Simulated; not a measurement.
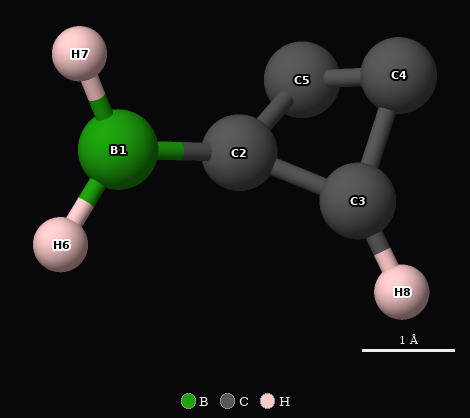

*The input geometry (ball-and-stick view, seen at a tilt; atoms are numbered from 1 in the order of the input).*

Bond lengths as drawn: B–C 1.53 Å, B–H 1.21 to 1.22 Å, C–C 1.40 to 1.50 Å and C–H 1.10 Å.

**C4H3B: molecular dynamics (part 1 of 2)**

The run: molecular dynamics of C4H3B. Method and program: RKS PBE/def2-SVP.

One setting was made poor on purpose. It belongs to a series of runs on one base structure; here: dynamics from the start. Figures and captions count atoms from 1; the log counts them from 0 in places.

### Log
```
Engine: dft, aarch64-unknown-linux-gnu
Functional definition: PBE
  parameter kappa = 0.804
  parameter beta = 0.06672455060314922
  exchange = pbe_x(kappa = kappa, mu = beta*pi^2/3)
  correlation = pbe_c(beta = beta)
these checks for a lower state are left out or cut short: stability, starts, cluster_reference, orbital_swaps, neighbouring_geometries, increment
960 factors; their error is unknown
mean field evaluation 1: about -4851.4626 eV, gradient 3.5e1 eV
mean field evaluation 2: about -4848.6097 eV, gradient 4.8e1 eV
mean field evaluation 4: about -4855.2324 eV, gradient 9.9e0 eV
mean field evaluation 8: about -4855.5232 eV, gradient 2.0e-1 eV
mean field evaluation 16: about -4855.4682 eV, gradient 7.5e-4 eV
mean field -4855.46816431 eV, -178.4351638838 hartree, gradient 9.4e-6 eV, S^2 0.000000; 0 other end points of the search recorded, 0 dependent functions left out
the calculation of the forces begins
reference -4855.46819435 eV, -178.4351649877 hartree; 16, 16 occupied and 69, 69 virtual orbitals, 960 factors
md step     0: t =     0.00 fs  T =   175.0 K  F+E_penalty+E_count = -4855.46816431 eV  E_kin = 0.180964 eV  (19 SCF iters)
these checks for a lower state are left out or cut short: stability, starts, cluster_reference, orbital_swaps, neighbouring_geometries, increment
960 factors; their error is unknown
mean field -4855.15867891 eV, -178.4237905052 hartree, gradient 1.4e-6 eV, S^2 0.000000; 0 other end points of the search recorded, 0 dependent functions left out
[... from here on the field's lines of each further geometry are left out, up to the last ...]
md step     1: t =     4.00 fs  T =   112.1 K  F+E_penalty+E_count = -4855.15867891 eV  E_kin = 0.115939 eV  (23 SCF iters)
md step     2: t =     8.00 fs  T =  3470.4 K  F+E_penalty+E_count = -4853.65730317 eV  E_kin = 3.588719 eV  (32 SCF iters)
md step     3: t =    12.00 fs  T = 14396.4 K  F+E_penalty+E_count = -4849.39016133 eV  E_kin = 14.887009 eV  (40 SCF iters)
md step     4: t =    16.00 fs  T = 11870.1 K  F+E_penalty+E_count = -4849.11105623 eV  E_kin = 12.274648 eV  (33 SCF iters)
md step     5: t =    20.00 fs  T = 10401.5 K  F+E_penalty+E_count = -4848.94149688 eV  E_kin = 10.756014 eV  (33 SCF iters)
md step     6: t =    24.00 fs  T =  9451.0 K  F+E_penalty+E_count = -4849.37968086 eV  E_kin = 9.773131 eV  (33 SCF iters)
md step     7: t =    28.00 fs  T =  8333.8 K  F+E_penalty+E_count = -4849.50652347 eV  E_kin = 8.617864 eV  (34 SCF iters)
md step     8: t =    32.00 fs  T =  7150.8 K  F+E_penalty+E_count = -4849.44710954 eV  E_kin = 7.394458 eV  (33 SCF iters)
md step     9: t =    36.00 fs  T =  6345.5 K  F+E_penalty+E_count = -4849.62887470 eV  E_kin = 6.561785 eV  (33 SCF iters)
md step    10: t =    40.00 fs  T =  5386.0 K  F+E_penalty+E_count = -4849.69973934 eV  E_kin = 5.569556 eV  (34 SCF iters)
md step    11: t =    44.00 fs  T =  4409.9 K  F+E_penalty+E_count = -4849.89132563 eV  E_kin = 4.560152 eV  (31 SCF iters)
md step    12: t =    48.00 fs  T =  3698.6 K  F+E_penalty+E_count = -4849.89985458 eV  E_kin = 3.824616 eV  (30 SCF iters)
md step    13: t =    52.00 fs  T =  3323.0 K  F+E_penalty+E_count = -4849.93738447 eV  E_kin = 3.436210 eV  (41 SCF iters)
md step    14: t =    56.00 fs  T =  2996.2 K  F+E_penalty+E_count = -4850.13043439 eV  E_kin = 3.098259 eV  (38 SCF iters)
md step    15: t =    60.00 fs  T =  2592.3 K  F+E_penalty+E_count = -4850.13234419 eV  E_kin = 2.680627 eV  (32 SCF iters)
md step    16: t =    64.00 fs  T =  2378.1 K  F+E_penalty+E_count = -4850.30016014 eV  E_kin = 2.459172 eV  (31 SCF iters)
md step    17: t =    68.00 fs  T =  1941.5 K  F+E_penalty+E_count = -4850.24954261 eV  E_kin = 2.007681 eV  (32 SCF iters)
md step    18: t =    72.00 fs  T =  1675.2 K  F+E_penalty+E_count = -4849.99551988 eV  E_kin = 1.732312 eV  (33 SCF iters)
md step    19: t =    76.00 fs  T =  1662.0 K  F+E_penalty+E_count = -4850.27481090 eV  E_kin = 1.718611 eV  (33 SCF iters)
md step    20: t =    80.00 fs  T =  1556.0 K  F+E_penalty+E_count = -4850.18209859 eV  E_kin = 1.608978 eV  (33 SCF iters)
md step    21: t =    84.00 fs  T =  1165.6 K  F+E_penalty+E_count = -4849.45023106 eV  E_kin = 1.205357 eV  (34 SCF iters)
md step    22: t =    88.00 fs  T =  1375.8 K  F+E_penalty+E_count = -4849.92187480 eV  E_kin = 1.422737 eV  (33 SCF iters)
md step    23: t =    92.00 fs  T =  7604.4 K  F+E_penalty+E_count = -4846.85109526 eV  E_kin = 7.863516 eV  (31 SCF iters)
md step    24: t =    96.00 fs  T = 32437.2 K  F+E_penalty+E_count = -4845.64893589 eV  E_kin = 33.542681 eV  (92 SCF iters)
md step    25: t =   100.00 fs  T = 27892.6 K  F+E_penalty+E_count = -4843.38796939 eV  E_kin = 28.843169 eV  (47 SCF iters)
md step    26: t =   104.00 fs  T = 23675.0 K  F+E_penalty+E_count = -4843.95172110 eV  E_kin = 24.481876 eV  (49 SCF iters)
md step    27: t =   108.00 fs  T = 20089.5 K  F+E_penalty+E_count = -4844.90363484 eV  E_kin = 20.774155 eV  (32 SCF iters)
md step    28: t =   112.00 fs  T = 17546.8 K  F+E_penalty+E_count = -4845.71853066 eV  E_kin = 18.144801 eV  (48 SCF iters)
md step    29: t =   116.00 fs  T = 14164.7 K  F+E_penalty+E_count = -4844.67009955 eV  E_kin = 14.647462 eV  (38 SCF iters)
md step    30: t =   120.00 fs  T = 12394.1 K  F+E_penalty+E_count = -4845.39148628 eV  E_kin = 12.816473 eV  (33 SCF iters)
md step    31: t =   124.00 fs  T = 10539.5 K  F+E_penalty+E_count = -4845.57660551 eV  E_kin = 10.898642 eV  (32 SCF iters)
md step    32: t =   128.00 fs  T =  8903.5 K  F+E_penalty+E_count = -4845.76910685 eV  E_kin = 9.206965 eV  (32 SCF iters)
md step    33: t =   132.00 fs  T =  7597.4 K  F+E_penalty+E_count = -4845.71844268 eV  E_kin = 7.856269 eV  (33 SCF iters)
md step    34: t =   136.00 fs  T =  6161.0 K  F+E_penalty+E_count = -4845.28749108 eV  E_kin = 6.370970 eV  (72 SCF iters)
md step    35: t =   140.00 fs  T =  5199.8 K  F+E_penalty+E_count = -4846.06290068 eV  E_kin = 5.377052 eV  (48 SCF iters)
md step    36: t =   144.00 fs  T =  5306.1 K  F+E_penalty+E_count = -4845.06490913 eV  E_kin = 5.486922 eV  (52 SCF iters)
md step    37: t =   148.00 fs  T =  6111.3 K  F+E_penalty+E_count = -4841.95915122 eV  E_kin = 6.319585 eV  (80 SCF iters)
md step    38: t =   152.00 fs  T =  3899.7 K  F+E_penalty+E_count = -4840.56974624 eV  E_kin = 4.032652 eV  (39 SCF iters)
the calculation of the forces begins
reference -4840.32267969 eV, -177.8785775901 hartree; 16, 16 occupied and 69, 69 virtual orbitals, 960 factors
md step    39: t =   156.00 fs  T =  2783.9 K  F+E_penalty+E_count = -4840.32260580 eV  E_kin = 2.878811 eV  (41 SCF iters)
these checks for a lower state are left out or cut short: stability, starts, cluster_reference, orbital_swaps, neighbouring_geometries, increment
960 factors; their error is unknown
mean field evaluation 384: about -4840.1822 eV, gradient 1.3e-6 eV
mean field -4840.18217941 eV, -177.8734143000 hartree, gradient 1.3e-6 eV, S^2 0.000000; 0 other end points of the search recorded, 0 dependent functions left out
the calculation of the forces begins
reference -4840.18225351 eV, -177.8734170232 hartree; 16, 16 occupied and 69, 69 virtual orbitals, 960 factors
md step    40: t =   160.00 fs  T =  2280.7 K  F+E_penalty+E_count = -4840.18217941 eV  E_kin = 2.358418 eV  (40 SCF iters)
```

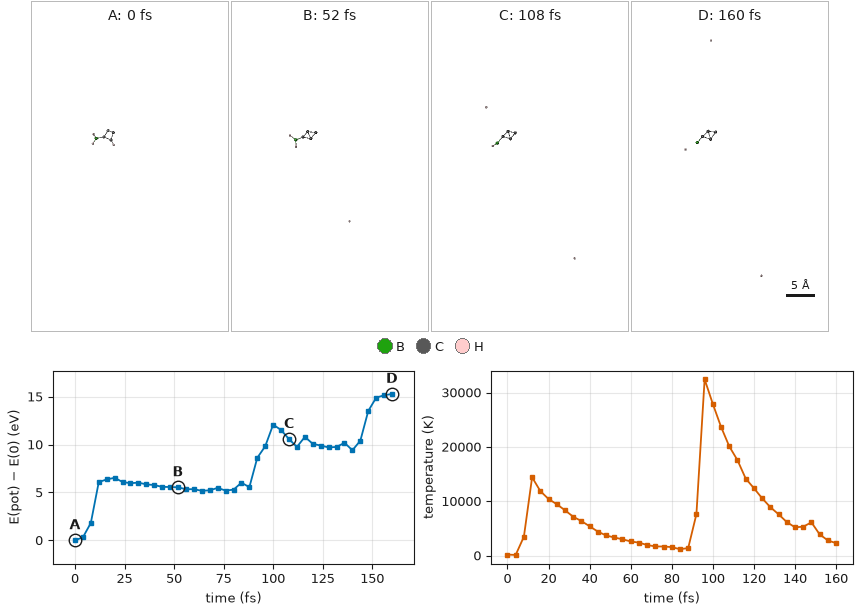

*Frames of the molecular dynamics (ball-and-stick, seen at a tilt) above the curves, on which the letters mark them.*

The trajectory kept here has 41 frames over 160 fs. The temperature starts at 175 K, ranges from 112 to 32437 K and averages 10414 K over the second half. The potential energy ends 15.286 eV above its first value. After an unweighted best fit of the last frame on the first, the root-mean-square displacement is 13.71 Å, and H7 has moved furthest (27.05 Å).

```
Total energy: -4840.18225351 eV, -177.8734170232 hartree
Atom 0 at    -0.102951    -1.560944    -0.766462 Å, force    -1.326697     1.434713     0.939717 eV/Å
Atom 1 at    -0.733195    -0.434096    -0.002946 Å, force     2.119914    -2.501760    -0.402462 eV/Å
Atom 2 at     0.171864    -0.042912     1.211491 Å, force    -2.499708     1.142301     0.282207 eV/Å
Atom 3 at    -0.713975     0.892864     2.134656 Å, force     0.999100    -1.237306    -1.463452 eV/Å
Atom 4 at    -1.265052     0.446859     0.939184 Å, force     0.660454     0.334117     0.472738 eV/Å
Atom 5 at    -0.151299    -4.834388    -1.439246 Å, force     0.046947     0.827941     0.171249 eV/Å
Atom 6 at   -10.332712    27.578172   -10.913853 Å, force    -0.000002     0.000003     0.000003 eV/Å
Atom 7 at    27.713695     1.400626     0.673810 Å, force    -0.000006    -0.000009    -0.000000 eV/Å
Dipole moment:    -0.100236    -0.350041    -0.400454 e Å
Checks for a lower state left out: stability, starts, cluster_reference, orbital_swaps, neighbouring_geometries, increment
```

### Trajectory as extended XYZ (Å, eV, eV/Å), 25 of the 41 frames kept, from step=0 to step=40
```
8
Properties=species:S:1:pos:R:3:forces:R:3 step=0 time_fs=0.0 energy=-4855.46816 temperature=175.0
B    -0.5552   -0.4266   -1.3053   -0.0187  -0.0051  -0.0043
C    -0.1012    0.2217    0.0027    0.0139   0.0018   0.0081
C     0.9340    0.1514    0.9360   -0.0039   0.0031   0.0012
C    -0.1218   -0.0092    1.9194   -0.0030   0.0016  -0.0136
C    -0.7062    1.0176    1.1257    0.0039  -0.0068   0.0026
H     0.1131   -0.2443   -2.3044    0.0003  -0.0028  -0.0006
H    -1.5739   -1.0863   -1.3482    0.0080   0.0057   0.0022
H     2.0113    0.3754    0.9741   -0.0005   0.0023   0.0043
8
Properties=species:S:1:pos:R:3:forces:R:3 step=2 time_fs=8.0 energy=-4853.65730 temperature=3470.4
B    -0.5752   -0.4062   -1.3085   -0.5730  -0.4077  -0.2188
C    -0.1087    0.2232    0.0111    0.8172  -0.3266   0.3017
C     0.9507    0.1392    0.9398  -18.3330  -1.6366  -0.7797
C    -0.1374    0.0144    1.9207    0.9949  -1.3086   0.8140
C    -0.6935    0.9996    1.1578   -0.8690   1.6530  -0.6707
H     0.1571   -0.1746   -2.2919   -0.5064  -0.2490   0.4078
H    -1.6665   -1.0853   -1.3599    1.2048   0.7427  -0.0341
H     1.8059    0.1998    0.9380   17.2645   1.5328   0.1798
8
Properties=species:S:1:pos:R:3:forces:R:3 step=3 time_fs=12.0 energy=-4849.39016 temperature=14396.4
B    -0.5855   -0.3940   -1.3031    0.5590   0.5215   0.4832
C    -0.1060    0.2212    0.0193   -5.1930   0.2000  -7.0558
C     0.7505    0.1134    0.9284    8.5136  -0.5538   3.0177
C    -0.1313   -0.0050    1.9433   -2.1252  -0.5278   3.6212
C    -0.7070    1.0254    1.1648   -0.6456   0.6739   0.2846
H     0.1138   -0.1929   -2.2566    0.1486   0.0265  -0.3331
H    -1.5908   -1.0193   -1.3664   -0.5368  -0.3140   0.0080
H     4.0196    0.3003    0.9608   -0.7207  -0.0264  -0.0258
8
Properties=species:S:1:pos:R:3:forces:R:3 step=5 time_fs=20.0 energy=-4848.94150 temperature=10401.5
B    -0.5983   -0.3551   -1.3184   -1.3764  -2.0221  -4.7846
C    -0.2487    0.2483   -0.1333    2.5786   2.7136   6.2396
C     0.6318    0.0638    0.9669   -1.1005  -0.0255  -1.9229
C    -0.2084   -0.0533    2.0956   -1.0386   2.2576  -0.4756
C    -0.7654    1.0691    1.2044    1.0585  -2.9885   0.3607
H     0.1684   -0.2636   -2.3129   -0.5250  -0.1255   0.6564
H    -1.6759   -0.9580   -1.4056    0.4049   0.1905  -0.0731
H     7.7377    0.4616    0.9562   -0.0014   0.0000  -0.0005
8
Properties=species:S:1:pos:R:3:forces:R:3 step=7 time_fs=28.0 energy=-4849.50652 temperature=8333.8
B    -0.6577   -0.3668   -1.4932   -0.1589   0.5026   1.4421
C    -0.2903    0.3525   -0.0743   -0.7534  -0.0316  -2.5425
C     0.5187    0.0136    0.9379   -0.2986  -0.5556   1.7157
C    -0.3296    0.0045    2.2235    0.6962   1.1269  -0.6135
C    -0.7895    0.9624    1.2861    0.1469  -1.7214  -0.5234
H     0.2708   -0.4554   -2.3614   -1.0300   0.0205   0.8270
H    -1.8445   -0.8819   -1.5034    1.3979   0.6585  -0.3053
H    10.9684    0.6455    0.9840   -0.0001   0.0000  -0.0001
8
Properties=species:S:1:pos:R:3:forces:R:3 step=8 time_fs=32.0 energy=-4849.44711 temperature=7150.8
B    -0.6838   -0.3611   -1.5470    0.3958   1.3264   2.7344
C    -0.3035    0.4027   -0.0595   -1.6464  -0.2801  -4.0389
C     0.4537   -0.0154    0.9436    0.9681  -1.1556   2.4363
C    -0.3727    0.0576    2.2681    1.8402  -1.3752   2.0264
C    -0.7919    0.8736    1.3162   -1.5888   1.2107  -3.0815
H     0.2316   -0.5606   -2.3206   -0.1159   0.0683   0.1101
H    -1.8273   -0.7772   -1.6229    0.1469   0.2055  -0.1866
H    12.4180    0.7335    1.0395    0.0000   0.0000  -0.0001
8
Properties=species:S:1:pos:R:3:forces:R:3 step=10 time_fs=40.0 energy=-4849.69974 temperature=5386.0
B    -0.6931   -0.2891   -1.5144   -0.2107  -0.0352  -0.4013
C    -0.3845    0.4835   -0.1389    0.1717  -1.9192   1.6418
C     0.3667   -0.1014    1.0082   -1.0246   0.5233   0.1965
C    -0.3840    0.1209    2.4055    0.8982   0.1927  -2.0092
C    -0.8510    0.7622    1.2336   -0.3130  -0.0841  -1.2737
H     0.2893   -0.7529   -2.2496   -1.2573   0.7717   1.1551
H    -1.9344   -0.5501   -1.8971    1.7357   0.5507   0.6908
H    14.9984    0.9088    1.1470    0.0000   0.0000   0.0000
8
Properties=species:S:1:pos:R:3:forces:R:3 step=12 time_fs=48.0 energy=-4849.89985 temperature=3698.6
B    -0.7030   -0.1859   -1.4722    0.5674   0.2795  -0.5467
C    -0.4439    0.4654   -0.1496    0.7441  -1.3780   1.7136
C     0.2510   -0.1503    1.0775    0.4229  -0.0047   0.3154
C    -0.3590    0.1798    2.4303   -0.0851   0.4205  -3.6340
C    -0.9391    0.6862    1.0995   -1.2608   1.0090   2.8892
H     0.2241   -0.7271   -1.9620    0.5417  -0.4143  -0.4491
H    -1.7586   -0.1776   -1.9868   -0.9302   0.0880  -0.2885
H    17.1155    1.0682    1.2336    0.0000   0.0000   0.0000
```

Time and hardware: the PBE/def2-SVP dynamics run behind this (8 atoms in its input) took 53 s of wall time on 2 threads of Arm Neoverse N1, with a peak memory of 0.14 GiB. Command: `dft run input.yaml --threads 2 --pin off --max-ram 3072MiB --backend cpu --events-out ev --progress --plain --runs-dir out`. The host was shared, and the program was a development build.
